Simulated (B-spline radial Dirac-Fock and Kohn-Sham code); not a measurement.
Fm³⁺. Level of theory: a Dirac–Hartree–Slater potential; 1 + βP₂(cos θ) + (δ + γ cos²θ) sin θ cos φ with E1 and E1–E2 terms; calculated with a B-spline radial atomic code. Open shells are averaged over j.

What should this plot look like? Angular distribution of photoelectrons from N1 (4s) in the plane of the polarisation E (up) and the photon direction k (right), relative to an isotropic one.

At 7.39 keV, β = 1.674, γ = 0.471 and δ = −0.008. At 7.39 keV the emission 45° forward of E is 1.3 times that 45° backward, and the lobe peaks 5.0° from E towards k.

The result:

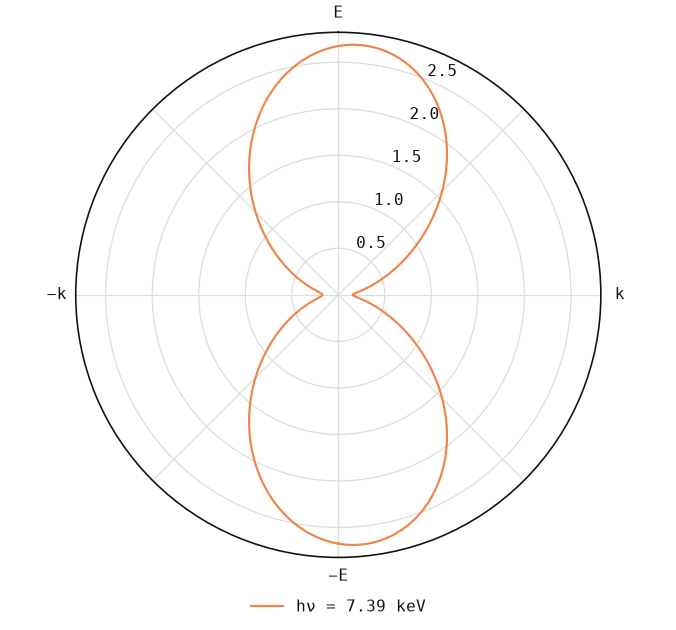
